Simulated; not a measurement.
## PbF2 monolayer (1T): following an unstable mode

Which phase does PbF2 monolayer (1T) fall into along its unstable mode, and how much energy does it gain?

Calculated with an electronic-structure code; DFT PBEsol, scalar-relativistic, plane waves, PAW.

### Step 1. Starting point

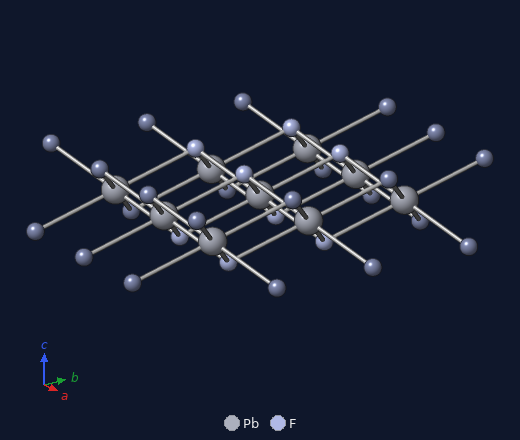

The cell as given, slightly off an axis (lead light grey, fluorine light blue). 2×2×1 cells are drawn. Some periodic images of atoms are drawn too.

The cell holds 3 atoms: 1 Pb and 2 F. Its edges and angles: a = 3.922 Å, b = 3.922 Å, c = 27.600 Å, α = 90.0°, β = 90.0°, γ = 120.0°. Vacuum lies along c.

### Step 2. Response at finite wavevector

The cell comes from relaxations at this level that are not shown. Stability and thermal properties need the whole zone. Linear response on a 3×3×1 q mesh gives force constants as far as a supercell of that size would, and the tensors from the zone-centre run are typed in so that the long-range dipole term is interpolated apart.

input.yaml reads:

```yaml
crystal:
  lattice:
    - [3.9217949026, 0.0, 0.0]
    - [-1.9608974513, 3.3963740141, 0.0]
    - [0.0, 0.0, 27.6]
  atoms:
    - { symbol: Pb, position: [0.0, 0.0, 0.3623188406] }
    - { symbol: F, position: [0.3333333333, 0.6666666667, 0.3980907034] }
    - { symbol: F, position: [0.6666666667, 0.3333333333, 0.3265469778] }
  periodic: [true, true, false]
kpoints:
  mp_grid: { grid: [9, 9, 1] }
hamiltonian:
  xc: pbesol
scf:
  occupations: { method: fixed }
output:
  eigenvalues: true
phonons:
  method: dfpt
  qmesh: [3, 3, 1]
  temperatures: { t_max: 1000, t_step: 50 }
  qpath:
    path:
      - [0.0, 0.0, 0.0]
      - [0.5, 0.0, 0.0]
      - [0.33333333, 0.33333333, 0.0]
      - [0.0, 0.0, 0.0]
    npoints: 10
  isolated: true
  non_analytic_term:
    high_frequency_dielectric_tensor: [[1.3774, 0.0, 0.0], [0.0, 1.3774, 0.0], [0.0, 0.0, 1.0926]]
    born_effective_charges:
      - { species: Pb, tensor: [[3.7234, 0.0, 0.0], [0.0, 3.7234, 0.0], [0.0, 0.0, 0.6823]] }
      - { species: F, tensor: [[-1.8617, 0.0, 0.0], [0.0, -1.8617, 0.0], [0.0, 0.0, -0.3411]] }
      - { species: F, tensor: [[-1.8617, 0.0, 0.0], [0.0, -1.8617, 0.0], [0.0, 0.0, -0.3411]] }
    source: "zone-centre run at this cell"
```

On the command line:

```sh
dft run input.yaml --threads 8 --pin off --max-ram 14336MiB --backend cpu --events-out ev --progress --plain --runs-dir out
```

Numbers of over 12 decimals in the logs are rounded to 6 here.

The program printed:

```text
Warning: phonons: the dynamical matrix that this run interpolates holds no multipole term above the dipole-dipole one, and a site of this crystal is no centre of inversion, so its interpolated transverse optical and acoustic branches and sound speeds can stay off near Gamma, and the density of states and the thermodynamics with them. What a run solves at a wave vector of phonons.qpoints, Gamma apart, where the deck admits one, is free of this, and under fd what a larger phonons.supercell samples
Warning: crystal.symmetry: narrowed to the stabiliser of the run's FFT grids — unitary ops 12 → 6. A phonons.method: dfpt run fills in the rows of the dynamical matrix that it does not solve by its symmetry operations, which is exact only for operations that map its FFT grids onto themselves: filled in by any other, the frequencies could depend on the order in which like atoms are typed, or, by more than the grids' own error, on where the crystal sits among the grids' points. Excluded: 6 operations. The run can therefore solve more perturbations, solve them on more k-points, or both, and cost more. [rest of the remark cut]
Engine: dft, x86_64-unknown-linux-gnu
Pseudopotentials: kind: paw
Pseudopotential: Pb, paw, valence charge 14, recommended cutoff 420 eV (normal), Pb.paw
Pseudopotential: F, paw, valence charge 7, recommended cutoff 420 eV (normal), F.paw
Functional definition: PBEsol
  exchange = pbesol_x
  correlation = pbesol_c
Crystal: 3 atoms, lattice volume = 367.629 Å³
Basis set: ecut = 420 eV, 7257 PW (Γ), exchange–correlation on 54×54×384 points (8 copies of the dense FFT grid, shifted against one another)
Bands: 18, of which v1, the nominal top of the filled ones, is band 14 counted from 1 (13 counted from 0)
Symmetry: 12 space group operations
k-points: 12 of 81 (irreducible under 6 space group operations, time reversal used)
Non-local potential: Pb, projectors of the file, l = 0: 2, l = 1: 2, l = 2: 2, l = 3: 2
Non-local potential: F, projectors of the file, l = 0: 2, l = 1: 2, l = 2: 1
PAW form: soft (Blöchl's): semilocal exchange-correlation on the pseudo side does not see the compensation charge
PAW frozen core: Pb, regenerated for the run's functional, and the local potential with it (the file was generated under x = pbe(κ = 0.804, μ = 0.219515), c = pbe(β = 0.066725))
PAW frozen core: F, regenerated for the run's functional, and the local potential with it (the file was generated under x = pbe(κ = 0.804, μ = 0.219515), c = pbe(β = 0.066725))
PAW one-centre angular grid: Pb, 590 points (default); XC on 64 Gauss nodes
PAW one-centre angular grid: F, 110 points (default); XC on 64 Gauss nodes
Initial density: superposition of atomic densities (neutral atoms: chi_scale 0, normalization atom), corrected by the library's trained network
Initial wavefunctions: pseudopotential atomic-orbital guess
Functional: x = pbesol(κ = 0.804, μ = 0.123457), c = pbesol(β = 0.046)
SCF iter   1: F=—  HF=-13356.755423 eV  |F-HF|=—  |Δ(HF+E_count)|=         —  Δρ=4.14e-3  dr2=3.98e-2  ethr=1.77e-3  ⟨swp⟩=6.1  Hψ=1153  notcnv=0  defer=23
preconditioner: auto → none  [insulator: Δε(μ)=3.243 eV  Ē_g=16.120 eV  n_scr=14 (ndim 8)  ℏωp=10.2 eV  f_vac=0.826  ε∞_Penn≈1.4]
SCF iter   2: F=—  HF=-13356.751900 eV  |F-HF|=—  |Δ(HF+E_count)|=   3.52e-3  Δρ=2.70e-3  dr2=1.89e-2  ethr=1.42e-4  ⟨swp⟩=3.0  Hψ=564  notcnv=0  defer=23
SCF iter   3: F=—  HF=-13356.746779 eV  |F-HF|=—  |Δ(HF+E_count)|=   5.12e-3  Δρ=3.03e-4  dr2=2.29e-4  ethr=6.76e-5  ⟨swp⟩=2.8  Hψ=381  notcnv=0  defer=23
SCF iter   4: F=—  HF=-13356.747066 eV  |F-HF|=—  |Δ(HF+E_count)|=   2.87e-4  Δρ=8.55e-5  dr2=2.35e-5  ethr=8.18e-7  ⟨swp⟩=2.9  Hψ=470  notcnv=0  defer=24
SCF iter   5: F=—  HF=-13356.747067 eV  |F-HF|=—  |Δ(HF+E_count)|=   1.62e-6  Δρ=4.18e-5  dr2=5.73e-6  ethr=8.38e-8  ⟨swp⟩=3.2  Hψ=495  notcnv=0  defer=24
SCF iter   6: F=—  HF=-13356.747068 eV  |F-HF|=—  |Δ(HF+E_count)|=   3.21e-7  Δρ=5.63e-6  dr2=8.96e-8  ethr=2.05e-8  ⟨swp⟩=2.3  Hψ=392  notcnv=0  defer=23
SCF iter   7: F=—  HF=-13356.747139 eV  |F-HF|=—  |Δ(HF+E_count)|=   7.12e-5  Δρ=1.24e-6  dr2=3.77e-9  ethr=3.20e-10  ⟨swp⟩=3.1  Hψ=478  notcnv=0  defer=23
SCF iter   8: F=—  HF=-13356.747139 eV  |F-HF|=—  |Δ(HF+E_count)|=  1.29e-10  Δρ=2.95e-7  dr2=2.85e-10  ethr=1.35e-11  ⟨swp⟩=2.8  Hψ=409  notcnv=0  defer=23
SCF iter   9: F=-13356.747139 eV  HF=-13356.747139 eV  |F-HF|=3.64e-12  |Δ(HF+E_count)|=  2.91e-11  Δρ=2.94e-8  dr2=1.38e-12  ethr=1.00e-12  ⟨swp⟩=18.9  Hψ=2257  notcnv=0
SCF 1 converged in 9 iterations: F = -13356.747139 eV  dr2 = 1.38e-12
  greatest PAW one-centre occupation: 0.984 electrons in one spin orbital (limit 2), on the Pb atom at site 0 (counted from 0), in its partial waves of l = 2
NSCF: frozen V_eff on 12 k-points
NSCF: frozen V_eff on 25 k-points
DFPT response loops at q = (0, 0, 0) (fractional): preconditioner auto → none (the input reference at scf.mixing.eps_inf says where Resta's filter doesn't serve); β = 0.50; Broyden in place of MSR1
NSCF: frozen V_eff on 90 k-points
DFPT response loops at q = (0, 0.333333, 0) (fractional): mixed as the last ones told, above
NSCF: frozen V_eff on 90 k-points
DFPT response loops at q = (0.333333, 0.333333, 0) (fractional): mixed as the last ones told, above
SCF converged after 9 iterations
Free energy (F): -13356.747139 eV
Harris-Foulkes:  -13356.747139 eV  (|F-HF|=3.64e-12)
Internal energy: -13356.747139 eV  (E = F + TS)
E sigma→0 (E₀):  -13356.747139 eV
Fermi energy:    -6.861667 eV
--- Per-component energies (eV) ---
  E_band       = -463.299474
  E_kinetic    = 697.056977
  E_local      = -33885.540201  (includes V_loc(G=0)·N_el)
  E_nonlocal   = 499.944352
  E_hartree    = 16510.040394
  E_xc         = -376.673824
  E_vxc        = -335.594921  (∫ρ·V_xc dr)
  E_paw        = -10638.397669  (= ΣΔE_a)
  E_vpaw       = -459.250475  (= ΣTr[D̂ρ^β])
  E_aug_tail   = 0.004039  (compensation charges beyond the density's cutoff)
  E_ewald      = 13836.671791
  E_core_change = 0.147002  (= ΣΔE_core)
  E_smearing   = -0.000000  (= −TS)
  E_closure    = 0.000000  (closes the sum)
  Σ components = -13356.747139   (vs F -13356.747139, Δ=0.00e0)
--- Band table (eV; the first three rows and the last of 12) ---
  k-point 0: bands = [... 10 lower, -9.2756, -9.2756, -8.9511, -8.3962, -3.5046, -0.3195 (-0.3234°), 0.0193, 0.5166]
  k-point 1: bands = [... 10 lower, -9.2536, -9.1781, -8.8960, -8.2245, -3.3196, -0.3657 (-0.3664°), 0.1782, 0.2953]
  k-point 2: bands = [... 10 lower, -9.2063, -9.0725, -8.8455, -7.8056, -2.8636, -0.9443 (-0.9443°), 0.4917, 0.6494]
  k-point 11: bands = [... 10 lower, -9.6674, -8.8011, -8.8011, -6.8617, -1.3854, -0.7318, -0.7318, 3.1463]
  ° read free of the cell's end (the report's vacuum.weakly_bound_levels)
--- Phonons (Γ-DFPT): 6 representative perturbations + reference (Σ response iterations 26) ---
  ASR residual: 7.847e-5 → 0.000e0 eV/Å²; symmetrization residual: 4.372e-6 eV/Å²
  The last average, over the group as it would stand without the narrowing to the FFT grids, took up to 1.284e-6 eV/Å² of the zone centre's force constants
  ASR residual per site (eV/Å²): 7.85e-5 3.41e-5 3.32e-5
  Γ frequencies (cm⁻¹): 0.00 0.00 0.00 98.78 98.78 231.53 231.76 244.77 244.77
--- Phonons (arbitrary-q DFPT): 3 irreducible q on the 3×3×1 mesh ---
  q = [0.0000, 0.0000, 0.0000] (star 1, of the zone-centre solve; hermiticity 1.38e-6, symmetrization 7.01e-13, taken by the last average 2.03e-7): -0.00 -0.00 0.00 98.78 98.78 231.53 231.76 244.77 244.77
  q = [0.0000, 0.3333, 0.0000] (star 6, 9 solved perturbations on 45 of 81 k-point pairs; hermiticity 9.71e-7, symmetrization 7.82e-11, taken by the last average 1.25e-7): -26.53 47.15 87.65 97.22 143.98 197.83 204.32 217.29 318.90
  q = [0.3333, 0.3333, 0.0000] (star 2, 6 solved perturbations in 192 linear systems a pass and spin channel, the states on 45 of 81 k-point pairs; hermiticity 1.09e-6, symmetrization 1.48e-7, taken by the last average 1.93e-7): -57.35 92.39 92.39 94.77 159.67 159.67 190.94 190.94 316.22
  sum rule: each row above includes the acoustic sum rule's correction from the zone centre's row sums; it moved no ω² by more than (0.70 cm⁻¹)²
  mesh force constants: q→R imaginary residual 1.65e-16; ASR residual 7.847e-5 → 0.000e0 eV/Å²; symmetrization residual 4.441e-15 eV/Å²
  interpolated dispersion: 31 rows × 9 modes
  density of states and harmonic sums: on the 18×18×1 q-mesh, interpolated from the force constants of a 3×3×1 supercell (with the dipole–dipole term of supplied tensors)
  largest difference from the sums on the solved wave vectors: F 1.54e-1 eV, S 1.95e-4 and C_V 4.09e-5 eV/K
  zero-point energy: 0.081601 eV/cell   skipped modes (ω ≤ 0): 29, of them read as no rigid motion or as one in doubt: 26 (7.377e-1 modes/cell left out, lowest -68.70 cm⁻¹)   left out of the sums: 8.30e-2 of the cell's modes: C_V's classical limit lies that fraction below 3 k_B per atom; for a crystal, a wire or a layer, F and S can be off by more, and a phonons.interpolated_qmesh denser along its periods is the remedy for the sampling
```

The job ended after 50 s (8 threads of Intel Xeon Platinum 8488C (Sapphire Rapids), shared host; peak memory 1.6 GiB).

Reading the cycles: dr2 is the Hartree energy of the density residual (eV), the measure of convergence; HF is the Harris–Foulkes estimate of the energy, which meets the free energy F at convergence.

This step gave:

```
gap on the k-mesh                                       : 3.357 eV
sum-rule residual before enforcement                    : 7.85e-5 eV/Å²
lowest frequency on the path                            : -68.70 cm⁻¹
point group                                             : -3m
highest frequency on the path or at a solved wavevector : 339.6 cm⁻¹
area per atom                                           : 4.44 Å²
highest optical mode at the zone centre (no LO-TO term) : 244.8 cm⁻¹
lowest optical zone-centre mode                         : 98.78 cm⁻¹
lowest mode on the q mesh (acoustic modes at Γ apart)   : -57.35 cm⁻¹
```

Frequencies (cm⁻¹) solved at each irreducible wavevector; negative means imaginary. Frequencies by wavevector, by row:

| q in reciprocal lattice units | star | mode 1 | mode 2 | mode 3 | mode 4 | mode 5 | mode 6 | mode 7 | mode 8 | mode 9 |
| --- | --- | --- | --- | --- | --- | --- | --- | --- | --- | --- |
| 0 0 0 | 1 | 0 | 0 | 0 | 98.8 | 98.8 | 231.5 | 231.8 | 244.8 | 244.8 |
| 0 0.3333 0 | 6 | -26.5 | 47.1 | 87.7 | 97.2 | 144 | 197.8 | 204.3 | 217.3 | 318.9 |
| 0.3333 0.3333 0 | 2 | -57.4 | 92.4 | 92.4 | 94.8 | 159.7 | 159.7 | 190.9 | 190.9 | 316.2 |

Interpolated from a 3×3×1 q mesh, with the LO-TO term (at Γ the limit along the path; where Γ stands inside the path, tables give the limit on arrival). The phonon branches at the labelled points (cm⁻¹):

| point | branch 1 | branch 2 | branch 3 | branch 4 | branch 5 | branch 6 | branch 7 | branch 8 | branch 9 |
| --- | --- | --- | --- | --- | --- | --- | --- | --- | --- |
| Γ | 0 | 0 | 0 | 99 | 99 | 232 | 232 | 245 | 245 |
| M | -69 | 35 | 77 | 90 | 108 | 190 | 200 | 212 | 340 |
| K | -57 | 92 | 92 | 95 | 160 | 160 | 191 | 191 | 316 |
| Γ | 0 | 0 | 0 | 99 | 99 | 232 | 232 | 245 | 245 |

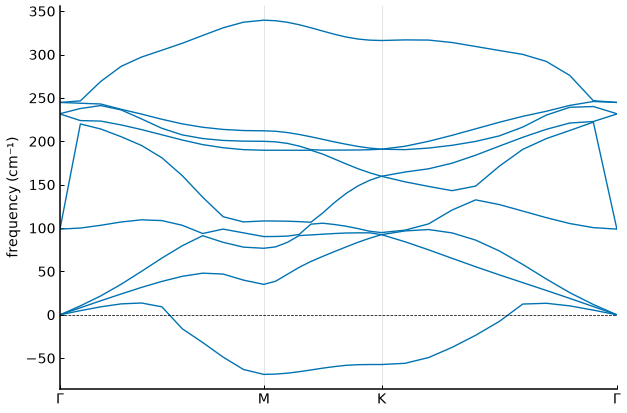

Phonon branches along the path.

Symmetry leaves 3 wavevectors to solve. The lowest mode among them, the acoustic zeros apart, lies at q = (0.333, 0.333, 0) and is imaginary, 57.4i cm⁻¹, so the energy falls along it. Between them the interpolated path dips to 69i cm⁻¹.

### Step 3. The mode frozen in, largest atomic shift 0 Å

The mode followed lies at q = (0, 0.333, 0) with frequency 26.5i cm⁻¹, one of the unstable modes though not the softest. At small amplitude the distorted cell has space group no. 12 by a symmetry search on the positions. The undistorted cell that holds it gives the zero of energy on the same k mesh.

System of this step: PbF2 monolayer (1T). The cell holds 9 atoms: 3 Pb and 6 F. Its edges and angles: a = 3.922 Å, b = 10.376 Å, c = 27.600 Å, α = 90.0°, β = 90.0°, γ = 79.1°. It derives from PbF2. Vacuum lies along c.

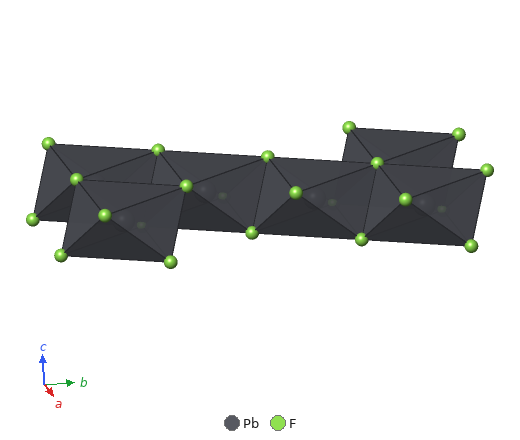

The cell of this step (lead dark grey, fluorine green). Some periodic images of atoms are drawn too.

input.yaml reads:

```yaml
crystal:
  lattice:
    - [3.9217949026, 0.0, 0.0]
    - [1.9608974513, 10.1891220423, 0.0]
    - [0.0, 0.0, 27.6]
  atoms:
    - { symbol: Pb, position: [0.0, 0.0, 0.3623188406] }
    - { symbol: Pb, position: [0.3333333333, 0.3333333333, 0.3623188406] }
    - { symbol: Pb, position: [0.6666666667, 0.6666666667, 0.3623188406] }
    - { symbol: F, position: [0.8888888889, 0.2222222222, 0.3980907034] }
    - { symbol: F, position: [0.2222222222, 0.5555555556, 0.3980907034] }
    - { symbol: F, position: [0.5555555556, 0.8888888889, 0.3980907034] }
    - { symbol: F, position: [0.4444444444, 0.1111111111, 0.3265469778] }
    - { symbol: F, position: [0.7777777778, 0.4444444444, 0.3265469778] }
    - { symbol: F, position: [0.1111111111, 0.7777777778, 0.3265469778] }
  periodic: [true, true, false]
kpoints:
  mp_grid: { grid: [6, 6, 1] }
hamiltonian:
  xc: pbesol
scf:
  occupations: { method: gaussian, width: 0.02 }
output:
  forces: true
  stress: true
  eigenvalues: true
```

The program printed:

```text
[...]
Crystal: 9 atoms, lattice volume = 1102.886 Å³
Basis set: ecut = 420 eV, 21637 PW (Γ), exchange–correlation on 54×144×384 points (8 copies of the dense FFT grid, shifted against one another)
Bands: 51, of which v1, the nominal top of the filled ones, is band 42 counted from 1 (41 counted from 0)
Symmetry: 12 space group operations
[...]
k-points: 13 of 36
[...]
k-point 2: bands = [... 38 lower, -8.8455, -8.2245, -7.8056, -7.0789, -3.3196, -2.8636, -2.4258, -1.2311 (-1.2311°), ... 5 higher]
  k-point 12: bands = [... 38 lower, -8.7930, -7.0399, -7.0356, -7.0270, -2.3788, -2.2163, -1.7746, -1.3594, ... 5 higher]
  ° read free of the cell's end (the report's vacuum.weakly_bound_levels)
  °? not known for the slab's own: over its row's bound_up_to_ev there, or no deeper under its free states than its continued_xc_part_ev in size
[key lines of the parts left out:]
SCF converged after 7 iterations
Free energy (F): -40070.241378 eV
Fermi energy:    -5.183136 eV
P = ½ c Tr σ = 0.0005 N/m
```

The job ended after 8.3 s (8 threads; peak memory 2.9 GiB; 58 s of CPU time).

This step gave:

| Property | Result |
| --- | --- |
| energy from the undistorted cell | 0 meV/atom |

### Step 4. The mode frozen in, largest atomic shift 0.32 Å

The atoms are moved along the unstable eigenvector, the largest shift by 0.32 Å, with the cell fixed.

The program solves this slab on a cell height of its own, 28.7 Å, in place of the one typed.

input.yaml reads:

```yaml
crystal:
  lattice:
    - [3.9217949026, 0.0, 0.0]
    - [1.9608974513, 10.1891220423, 0.0]
    - [0.0, 0.0, 27.6]
  atoms:
    - { symbol: Pb, position: [0.0014489391, -0.0028978782, 0.3734018595] }
    - { symbol: Pb, position: [0.3318843539, 0.3362312922, 0.3512355133] }
    - { symbol: Pb, position: [0.6666666544, 0.6666666912, 0.3623187469] }
    - { symbol: F, position: [0.8742588638, 0.2514822725, 0.3938784473] }
    - { symbol: F, position: [0.2293578191, 0.5412843617, 0.3938870241] }
    - { symbol: F, position: [0.5630502426, 0.8738995148, 0.4065064864] }
    - { symbol: F, position: [0.4590744596, 0.0818510808, 0.3307588828] }
    - { symbol: F, position: [0.7702832747, 0.4594334506, 0.3181311949] }
    - { symbol: F, position: [0.1039753272, 0.7920493456, 0.3307505504] }
  periodic: [true, true, false]
kpoints:
  mp_grid: { grid: [6, 6, 1] }
hamiltonian:
  xc: pbesol
scf:
  occupations: { method: gaussian, width: 0.02 }
output:
  forces: true
  stress: true
  eigenvalues: true
  write_density: true
  write_potential: true
  elf: true
  volumetric_format: npy
```

The program printed:

```text
[...]
k-point 1: bands = [... 38 lower, -8.7060, -8.3478, -7.6448, -7.2730, -3.4392, -2.6629, -2.4219, -1.4734 (-1.4734°), ... 5 higher]
  k-point 2: bands = [... 38 lower, -8.7071, -8.2322, -7.8454, -7.1866, -3.3218, -2.8514, -2.4737, -1.3549 (-1.3548°), ... 5 higher]
  k-point 12: bands = [... 38 lower, -8.6961, -7.2251, -7.1281, -7.1127, -2.4677, -2.2470, -1.7051, -1.4962, ... 5 higher]
  ° read free of the cell's end (the report's vacuum.weakly_bound_levels)
[...]
[key lines of the parts left out:]
SCF converged after 9 iterations
Free energy (F): -40070.272185 eV
Fermi energy:    -5.237066 eV
P = ½ c Tr σ = -0.6266 N/m
```

It took 11 s on 8 threads; peak memory 3.1 GiB; 81 s of CPU time.

This step gave:

| Item | Value |
| --- | --- |
| gap on the k-mesh | 3.510 eV |
| energy from the undistorted cell | -3.423 meV/atom |

The energy, extrapolated to zero smearing, is -3.42 meV/atom against the undistorted cell.

### Step 5. Energy along the mode, all amplitudes (two of the runs are shown above)

An imaginary frequency means negative curvature, so the energy should fall and then rise again as anharmonic terms take over.

This step gave:

```
depth at the lowest point sampled  : 3.423 meV/atom
largest atomic shift at that point : 0.32 Å
```

Table of energy from the parent by largest shift of an atom, one sign:

| largest shift of an atom, one sign (Å) | energy from the parent (meV/atom) |
| --- | --- |
| 0.000 | 0 |
| 0.040 | -0.105 |
| 0.080 | -0.405 |
| 0.140 | -1.15 |
| 0.220 | -2.37 |
| 0.320 | -3.42 |
| 0.450 | -1.81 |
| 0.600 | 8.15 |

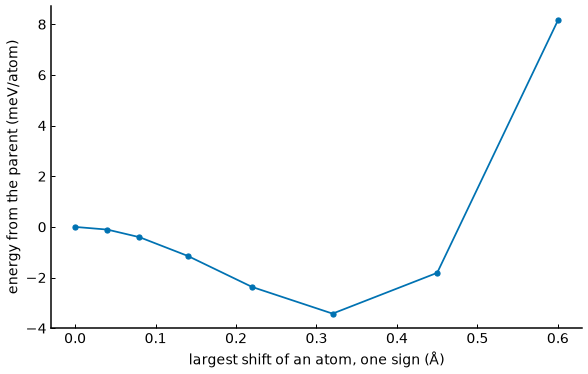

Energy from the parent against largest shift of an atom, one sign.

Displacement at unit largest shift by atom:

| atom | x (Å) | y (Å) | z (Å) | size |
| --- | --- | --- | --- | --- |
| Pb1 | 0.00 | -0.09 | 0.96 | 0.96 |
| Pb2 | 0.00 | 0.09 | -0.96 | 0.96 |
| Pb3 | 0.00 | 0.00 | 0.00 | 0.00 |
| F4 | 0.00 | 0.93 | -0.36 | 1.00 |
| F5 | 0.00 | -0.45 | -0.36 | 0.58 |
| F6 | 0.00 | -0.48 | 0.73 | 0.87 |
| F7 | 0.00 | -0.93 | 0.36 | 1.00 |
| F8 | 0.00 | 0.48 | -0.73 | 0.87 |
| F9 | 0.00 | 0.45 | 0.36 | 0.58 |

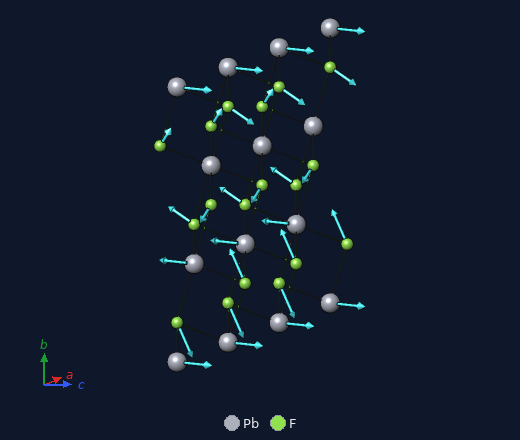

Displacement at unit largest shift as arrows, the longest 1.00 Å. 3×1×1 cells are drawn. Some periodic images of atoms are drawn too.

The lowest of the steps tried is at 0.32 Å, 3.42 meV/atom below the parent; the bottom of the well need not coincide with a step.

(Part 1 of 3 ends here.)

[Logs are printed without paths, hosts, clocks, repeated set-up lines and the standing remarks that a program may print on its own settings, such as how far it seeks lower states.]

[Hosts, paths, dates, database ids (printed as entryN), source tags and the programs' standing remarks are cut or masked in the printed files.]
